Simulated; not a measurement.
# BiAs (buckled honeycomb monolayer): band gap by G0W0 on PBEsol, part 2 of 2

Aim: the quasiparticle gap of BiAs (buckled honeycomb monolayer), starting from PBEsol.

PBEsol, then G0W0 on it, plane waves, PAW. Known limits of the many-body steps: finite bands, screening cutoff and k mesh; no spin-orbit coupling in G0W0; screening cutoff under 40 eV in some runs; crude mesh.

So far. Step 3 (Bands along the symmetry lines): Over mesh and path the gap is 1.118 eV, direct, at k = Γ.

In doubt: masses and optical values from hybrid runs of this build are listed as unsure (in some of the runs), which bears on the screening that GW takes from such a start.

## 4. One-shot GW

G0W0 replaces the xc potential by a self-energy built once from the orbitals of the start. Levels are corrected in the window of bands that the input names, at points of the mesh.

This step: G0W0 on PBEsol, plane waves, PAW; PAW set soft_1.

input.yaml reads:

```yaml
crystal:
  lattice:
    - [3.9304314177, 0.0, 0.0]
    - [-1.9652157088, 3.4038534556, 0.0]
    - [0.0, 0.0, 26.3]
  atoms:
    - { symbol: As, position: [0.3333333333, 0.6666666667, 0.4706278333] }
    - { symbol: Bi, position: [0.6666666667, 0.3333333333, 0.5293721667] }
  periodic: [true, true, false]
kpoints:
  mp_grid: { grid: [6, 6, 1] }
hamiltonian:
  xc: pbesol
  pseudopotentials: { kind: paw, paw: { folder: soft_1 }, xc_functional: pbe }
scf:
  occupations: { method: fixed }
  convergence: { dr2_threshold: 1.0e-10 }
gw:
  n_empty_bands: 682
  ecut_chi: 90.0
  qp_bands: [v2, c2]
  qp_kpoints: band_edges
  screening: { model: contour_deformation }
```

Launch:

```bash
$ dft run input.yaml --threads 4 --pin off --max-ram 17510MiB --backend cpu --events-out ev --progress --plain --runs-dir out
```

Numbers of over 12 decimals in the logs are rounded to 6 here.

The program printed:

```text
[...]
Crystal: 2 atoms, lattice volume = 351.858 Å³
Basis set: ecut = 420 eV, 6951 PW (Γ)
Bands: 19, of which v1, the nominal top of the filled ones, is band 15 counted from 1 (14 counted from 0)
Symmetry: 6 space group operations
[...]
k-points: 7 of 36 (time reversal used)
[...]
SCF iter   1: F=—  HF=-17057.313655 eV  |F-HF|=—  |Δ(HF+E_count)|=         —  Δρ=1.10e-2  dr2=1.69e0  ethr=3.10e-3  ⟨swp⟩=7.0  Hψ=736  notcnv=0  defer=11
[...]
SCF iter  13: F=-17057.076472 eV  HF=-17057.076472 eV  |F-HF|=2.91e-11  |Δ(HF+E_count)|=  7.28e-12  Δρ=3.17e-8  dr2=2.54e-11  ethr=1.00e-12  ⟨swp⟩=3.0  Hψ=306  notcnv=0
SCF 1 converged in 13 iterations: F = -17057.076472 eV  dr2 = 2.54e-11
[...]
G₀W₀ screening: q 1/7
[... further progress lines ...]
SCF converged after 13 iterations
Free energy (F): -17057.076472 eV
[...]
Internal energy: -17057.076472 eV  (E = F + TS)
E sigma→0 (E₀):  -17057.076472 eV
Fermi energy:    -4.768903 eV
[...]
--- Band table (eV; the first three rows and the last of 7) ---
  k-point 0: bands = [... 11 lower, -12.5390, -5.4841, -4.7689, -4.7689, -3.6510, -1.4671, -1.4671, -0.7591]
  k-point 1: bands = [... 11 lower, -12.5989, -6.7059, -5.3841, -5.3180, -3.0379, -1.5827 (-1.5827°), -1.0388, -0.3208]
  k-point 2: bands = [... 11 lower, -13.1745, -8.0513, -6.0886, -5.7855, -3.5323, -1.5205, -0.7855, 0.4924]
  k-point 6: bands = [... 11 lower, -14.5921, -8.5582, -6.8719, -6.7284, -3.1696, -1.3249, -0.7135, 2.2116]
  ° read free of the cell's end (the report's vacuum.weakly_bound_levels)
--- G₀W₀: contour deformation, 7 samples at zero and on the imaginary axis and 2 off it, 36 q-points, 682 empty bands' worth ---
  eigenvalues of the whole cell's RPA ε∞ on this k-mesh (on a slab, of 1 + 4πα/V) = 1.1550, 5.9978, 5.9978; static W/v taken at q = 0 is 0.394066
  gw.qp_kpoints: band_edges: 6 of 7 stored k-points solved, in 1 pass; an edge of the gap read off the rows below is read off those points alone
    valence top: of the k-points left out ik 4 came nearest to being solved in a further pass, in band 15 (counted from 1, as in the quasiparticle table): it holds the edge there only if its correction is more favourable than any solved in that band by at least 0.635 eV; those differ by 0.100 eV
    conduction bottom: of the k-points left out ik 4 came nearest to being solved in a further pass, in band 16 (counted from 1, as in the quasiparticle table): it holds the edge there only if its correction is more favourable than any solved in that band by at least 0.893 eV; those differ by 0.106 eV
    ik  band        ε_KS         Σx   Σc(E_QP)       V_xc       Z   E_QP_lin       E_QP  E_QP is
     0    14     -4.7689   -15.6059     0.6731   -14.5656  0.6884    -5.1458    -5.1361  root
     0    15     -4.7689   -15.6059     0.6731   -14.5656  0.6884    -5.1458    -5.1361  root
     0    16     -3.6510    -9.1026    -3.0944   -12.5417  0.7116    -3.2979    -3.3063  root
     0    17     -1.4671    -9.6090    -3.8361   -13.8308  0.6638    -1.0785    -1.0816  root
     1    14     -5.3841   -13.5642     1.1467   -11.9141  0.6767    -5.9096    -5.8874  root
     1    15     -5.3180   -15.4351     0.8811   -14.1660  0.6844    -5.7175    -5.7060  root
     1    16     -3.0379    -8.7732    -3.2023   -12.2966  0.7007    -2.7093    -2.7168  root
     1    17     -1.5827    -8.1423    -3.5341   -11.9821  0.7023    -1.2690    -1.2770  root
     2    14     -6.0886   -15.4155     1.2523   -13.7436  0.6759    -6.5241    -6.5081  root
     2    15     -5.7855   -14.5631     1.1928   -12.9223  0.6719    -6.2506    -6.2335  root
     2    16     -3.5323    -7.9654    -2.9743   -11.1788  0.7040    -3.2895    -3.2933  root
     2    17     -1.5205    -7.1769    -3.7389   -11.1836  0.6782    -1.2478    -1.2528  root
     3    14     -6.4444   -14.3454     1.4903   -12.3955  0.6569    -6.9259    -6.9040  root
     3    15     -6.3932   -15.4303     1.4031   -13.5964  0.6697    -6.8393    -6.8240  root
     3    16     -3.1556    -8.3828    -3.2516   -11.9130  0.6974    -2.8715    -2.8771  root
     3    17     -2.0718    -7.1056    -3.4160   -10.7546  0.6910    -1.8310    -1.8386  root
     5    14     -7.2351   -14.8055     1.8348   -12.5343  0.6459    -7.6907    -7.6714  root
     5    15     -6.1214   -14.7721     1.3714   -12.9473  0.6665    -6.5944    -6.5748  root
     5    16     -2.6630    -7.9219    -3.2847   -11.4681  0.6893    -2.3962    -2.4015  root
     5    17     -1.7450    -7.6091    -3.6462   -11.5413  0.6828    -1.4530    -1.4590  root
     6    14     -6.8719   -14.9848     1.8127   -12.7530  0.6318    -7.3079    -7.2910  root
     6    15     -6.7284   -14.9004     1.6210   -12.8121  0.6570    -7.2153    -7.1957  root
     6    16     -3.1696    -7.4370    -3.1594   -10.8483  0.6980    -2.9133    -2.9177  root
     6    17     -1.3249    -7.3815    -3.8773   -11.5136  0.6522    -1.0645    -1.0702  root
```

Run time: 3.6 min. Hardware: 4 threads of Intel Xeon 6975P-C (Granite Rapids), shared host; peak memory 8.3 GiB.

Numbers from this step:

| Property | Result |
| --- | --- |
| bands summed | 697 |
| plane waves in the screening matrix | 611 |
| q-points in the mesh | 36 |
| G0W0 gap over the corrected points | 1.830 eV |
| k of the valence top | 0, 0, 0 |
| k of the conduction bottom | 0, 0, 0 |
| starting gap on the mesh | 1.118 eV |
| Z at the valence top | 0.6884 |
| Z at the conduction bottom | 0.7116 |
| least direct G0W0 gap over the corrected points | 1.830 eV |

Over 6 of 7 irreducible mesh points the G0W0 gap is 1.830 eV, direct, at k = Γ. The PBEsol gap of this run on the mesh is 1.118 eV. The two states that bound the G0W0 gap lie that far apart at the start, so the correction of the gap is 1.830 − 1.118 = +0.712 eV.

Labels follow the order of the start: v1 is the top filled band, c1 the lowest empty one; levels that stay degenerate share a row, the window can cut a multiplet, doubted levels are not marked in this list, bands outside the window were not corrected, and the list may be a part of the corrected levels. Levels before and after the correction, in eV, zero at the valence-band top of each column:

```csv
,conduction bottom,valence top
Kohn-Sham,1.12,0.00
G0W0,1.83,0.00
```

```csv
,level,occupation,energy (eV)
Kohn-Sham,Γ v2-v1,2,0.000
Kohn-Sham,Γ c1,0,1.118
Kohn-Sham,Γ c2,0,3.302
G0W0,Γ v2-v1,2,0.000
G0W0,Γ c1,0,1.830
G0W0,Γ c2,0,4.055
```

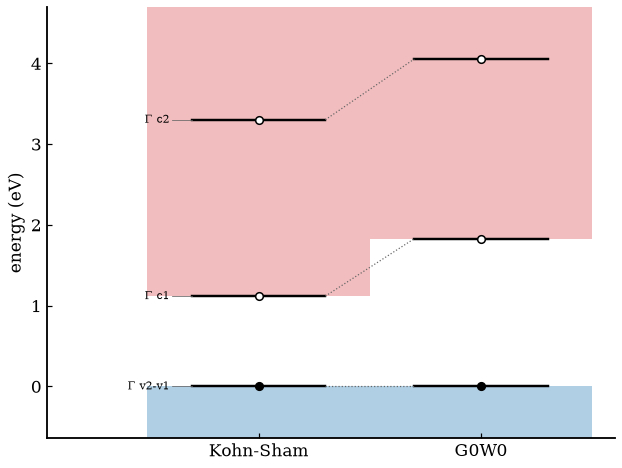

Levels before and after the correction. Shaded: valence and conduction bands. Filled marks are occupied levels, open marks empty ones.

The parts of the quasiparticle energy for the two states that bound the G0W0 gap, in eV on the run's own scale (QP = start + Σx + Σc − Vxc, with Σc at the quasiparticle energy):

```
             edge  k  band   start       Σx      Σc      Vxc      Z      QP
      valence top  Γ    14  −4.769  −15.606   0.673  −14.566  0.688  −5.136
conduction bottom  Γ    16  −3.651   −9.103  −3.094  −12.542  0.712  −3.306
```

## 5. Spin-orbit coupling

This run has two-component orbitals with spin-orbit coupling.

This step: DFT, PBEsol with spin-orbit coupling, plane waves, PAW; PAW set soft_1.

input.yaml reads:

```yaml
crystal:
  lattice:
    - [3.9304314177, 0.0, 0.0]
    - [-1.9652157088, 3.4038534556, 0.0]
    - [0.0, 0.0, 26.3]
  atoms:
    - { symbol: As, position: [0.3333333333, 0.6666666667, 0.4706278333] }
    - { symbol: Bi, position: [0.6666666667, 0.3333333333, 0.5293721667] }
  periodic: [true, true, false]
kpoints:
  mp_grid: { grid: [6, 6, 1] }
  band_path:
    path:
      - [0, 0, 0]
      - [0.5, 0, 0]
      - [0.3333333333333, 0.3333333333333, 0]
      - [0, 0, 0]
    npoints: 10
hamiltonian:
  xc: pbesol
  pseudopotentials: { kind: paw_fr, paw: { folder: soft_1 }, xc_functional: pbe }
scf:
  occupations: { method: fermi_dirac, width: 0.02 }
  n_extra_bands: 8
magnetization:
  noncollinear: true
  spin_orbit: true
output:
  eigenvalues: true
  forces: true
  stress: true
  write_density: true
  write_potential: true
  elf: true
  volumetric_format: npy
```

The program printed:

```text
[...]
non-collinear run that drives no moment, with spin-orbit: no starting moment large enough to seed its density (crystal.atoms[].spin), no starting occupations that ask for one, no magnetisation constraint and no magnetic field, so the semilocal B_xc is pinned to zero
Crystal: 2 atoms, lattice volume = 351.858 Å³
Basis set: ecut = 420 eV, 6951 PW (Γ), exchange–correlation on 54×54×360 points (8 copies of the dense FFT grid, shifted against one another)
Bands: 38, of which v1, the nominal top of the filled ones, is band 30 counted from 1 (29 counted from 0)
Symmetry: 6 space group operations + 6 with time reversal
[...]
k-points: 7 of 36 (time reversal used)
Projection manifold: j_resolved (fully-relativistic pseudo-atomic orbitals)
[...]
SCF iter   1: F=—  HF=-17098.275941 eV  |F-HF|=—  |Δ(HF+E_count)|=         —  Δρ=9.99e-3  dr2=1.17e0  dr2_m=0.00e0 (ungated)  ethr=3.10e-3  |M|=0.00e0 ∫|m|=0.00e0 μB  |m|>n=0.0e0 m-floor=0.0e0 τ_xc=0.0e0  β_m=0.30  ⟨swp⟩=17.9  Hψ=2134  notcnv=0
[...]
SCF iter   9: F=-17098.089151 eV  HF=-17098.089151 eV  |F-HF|=3.50e-9  |Δ(HF+E_count)|=   8.58e-8  Δρ=1.32e-6  dr2=8.34e-9  dr2_m=0.00e0 (ungated)  ethr=3.33e-10  |M|=0.00e0 ∫|m|=0.00e0 μB  |m|>n=0.0e0 m-floor=0.0e0 τ_xc=0.0e0  ⟨swp⟩=29.0  Hψ=2805  notcnv=0
SCF 1 converged in 9 iterations: F = -17098.089151 eV  dr2 = 8.34e-9
[...]
SCF converged after 9 iterations
Magnetization: |M| = 0.0000 μB,  M = (+0.0000, +0.0000, +0.0000) μB
Absolute magnetization: 0.0000 μB (∫|m|)
  site 0: m = (+0.0000, +0.0000, +0.0000) μB, |m| = 0.0000 μB  (R = 1.13 Å)
  site 1: m = (+0.0000, +0.0000, +0.0000) μB, |m| = 0.0000 μB  (R = 1.13 Å)
Free energy (F): -17098.089151 eV
[...]
Internal energy: -17098.089151 eV  (E = F + TS)
E sigma→0 (E₀):  -17098.089151 eV
Fermi energy:    -4.078906 eV
[...]
--- Forces (eV/Å), atoms counted from 1 ---
  atom   1  As     0.00000000    -0.00000000    -0.04940461
  atom   2  Bi     0.00000000     0.00000000     0.04941144
  max |Σ_I F_I| component: 6.83e-6 eV/Å
--- 2D stress c σ (N/m, compression-positive) ---
        0.192644      -0.000000       0.000000
       -0.000000       0.192644       0.000000
        0.000000       0.000000       0.000000
  P = ½ c Tr σ = 0.1926 N/m
--- Band table (eV; the first three rows and the last of 7) ---
  k-point 0: bands = [... 26 lower, -4.8708, -4.8708, -4.4489, -4.4489, -3.6906, -3.6906, -2.0240 (-2.0240°), -2.0240 (-2.0240°), ... 4 higher]
  k-point 1: bands = [... 26 lower, -5.8709, -5.4824, -5.0395, -5.0348, -3.1691, -3.0201, -2.0215 (-2.0215°), -1.4025 (-1.4025°), ... 4 higher]
  k-point 2: bands = [... 26 lower, -6.5514, -6.1538, -5.6040, -5.5177, -3.6767, -3.3538, -1.8430, -1.3105, ... 4 higher]
  k-point 6: bands = [... 26 lower, -7.4437, -6.6251, -6.6177, -6.5537, -3.3610, -2.9483, -1.6797, -1.0578, ... 4 higher]
  ° read free of the cell's end (the report's vacuum.weakly_bound_levels)
```

The job ended after 10 s (4 threads; peak memory 1.4 GiB; 39 s of CPU time).

Numbers from this step:

```
filled bands                    : 30
gap                             : 0.7480 eV
valence top at                  : Γ
conduction bottom at            : k = (0.300, 0.000, 0.000)
least direct gap                : 0.7584 eV
cell height                     : 26.3 Å
thickness between outer atoms   : 1.545 Å
ionisation potential (top face) : 3.983 eV
electron affinity (top face)    : 3.235 eV
```

Over mesh and path the gap is 0.748 eV, from k = Γ to k = (0.300, 0.000, 0.000). The least direct gap found is 0.758 eV, at k = Γ. On the 6×6×1 mesh alone the same run gives 0.758 eV, so that mesh misses an edge of PBEsol+SOC: 0.758 − 0.748 = +0.010 eV. PBEsol+SOC against PBEsol: 0.748 − 1.118 = −0.370 eV. Mesh, set of files and cutoff are the same, but the conduction bottom lies at another k point, so this need not be the shift of one pair of states.

## 6. Side by side

Each gap is the least one over the points named; times are wall times on shared hosts, not benchmarks. A G0W0 time includes the run's own self-consistent start. Rows marked * are further runs, not shown as steps, whose inputs differ from the G0W0 step on the same start in the columns given; solver thresholds can differ too.

```csv
level,mesh,"files, cutoff","bands summed, screening",points,gap (eV),valence top,conduction bottom,least direct gap (eV),time
PBEsol,6×6×1,"soft_1 PAW, 420 eV",-,mesh and path,1.118,Γ,Γ,1.118,2.1 s
PBEsol+SOC,6×6×1,"soft_1 PAW, 420 eV",-,mesh and path,0.748,Γ,"(0.300, 0.000, 0.000)",0.758,10 s
G0W0@PBEsol*,6×6×1,"soft_1 PAW, 420 eV","127, 27 eV",6 of 7 irreducible mesh points,1.569,Γ,"(0.000, 0.333, 0.000)",1.604,11 s
G0W0@PBEsol*,6×6×1,"soft_1 PAW, 420 eV","332, 54 eV",6 of 7 irreducible mesh points,1.739,Γ,"(0.000, 0.333, 0.000)",1.755,46 s
G0W0@PBEsol,6×6×1,"soft_1 PAW, 420 eV","697, 90 eV",6 of 7 irreducible mesh points,1.830,Γ,Γ,1.830,3.6 min
G0W0@PBEsol*,6×6×1,"soft_1 PAW, 420 eV","1268, 135 eV",6 of 7 irreducible mesh points,1.835,Γ,Γ,1.835,16 min
G0W0@PBEsol*,3×3×1,"soft_1 PAW, 420 eV","332, 54 eV",2 of 3 irreducible mesh points,1.333,Γ,"(0.000, 0.333, 0.000)",1.369,12 s
```

## 7. Results

- PBEsol gap over mesh and path: 1.118 eV, direct, at k = Γ
- G0W0@PBEsol gap over 6 of 7 irreducible mesh points: 1.830 eV, direct, at k = Γ
- PBEsol+SOC gap over mesh and path: 0.748 eV
- GW settings: 6×6×1 mesh, 682 empty bands, screening to 90 eV, PAW set soft_1 files
- known limits: finite bands, screening cutoff and k mesh; no spin-orbit coupling in G0W0; screening cutoff under 40 eV in some runs; crude mesh

Over 6 of 7 irreducible mesh points the G0W0 gap is 1.830 eV, direct, at k = Γ. The PBEsol gap of this run on the mesh is 1.118 eV. The two states that bound the G0W0 gap lie that far apart at the start, so the correction of the gap is 1.830 − 1.118 = +0.712 eV. The valence state moves by −5.136 − (−4.769) = −0.367 eV and the conduction state by −3.306 − (−3.651) = +0.345 eV, on the run's own scale; how far single levels stand from their limit in bands is not shown. Both edges that PBEsol shows over mesh and path lie at k points where levels were corrected. Levels at other points were not corrected, so a lower G0W0 gap elsewhere in the zone is not ruled out. From 127 bands and 27 eV to 1268 bands and 135 eV the gap moves by 1.835 − 1.569 = +0.266 eV (rung by rung 1.569, 1.739, 1.830, 1.835 eV); bands and screening cutoff rise together, so their parts are not told apart. The states that bound the gap change along the series, so no limit is drawn and it is not known. With the 3×3×1 mesh in place of the 6×6×1 mesh and all else as in the G0W0@PBEsol row with 332 bands, the gap differs by 1.333 − 1.739 = −0.406 eV, and that of the start by 1.050 − 1.118 = −0.068 eV. G0W0 on other starts in this series, not shown as steps and not all at these settings: 2.167 eV on HSE06 (6×6×1, soft_1 PAW, 332 bands, 54 eV). PBEsol+SOC against PBEsol: 0.748 − 1.118 = −0.370 eV. Mesh, set of files and cutoff are the same, but the conduction bottom lies at another k point, so this need not be the shift of one pair of states. What spin-orbit coupling does to the G0W0 levels was not computed, so no sum with the G0W0 gap is formed. The G0W0 runs are scalar-relativistic. G0W0 is shown with one set of atomic data (soft_1 PAW), so the error from the files is not known here. A screening cutoff under 40 eV is crude: G0W0@PBEsol with 127 bands at 27 eV. The 3×3×1 mesh is crude for this cell: the images of its supercell lie only 12 Å apart.

[Paths, hosts, dates, memory and timing lines, banners, echoed tables and standing remarks are left out of the program output.]

[Logs are printed without paths, hosts, clocks, repeated set-up lines and the standing remarks that a program may print on its own settings, such as how far it seeks lower states.]

[Runs of the session that timed out or met a known fault of the program may be left out.]

[Cells called generated may have been cut or substituted from an entry of the Crystallography Open Database or the Materials Project.]

[Hosts, paths, dates, database ids (printed as entryN), source tags and the programs' standing remarks are cut or masked in the printed files.]
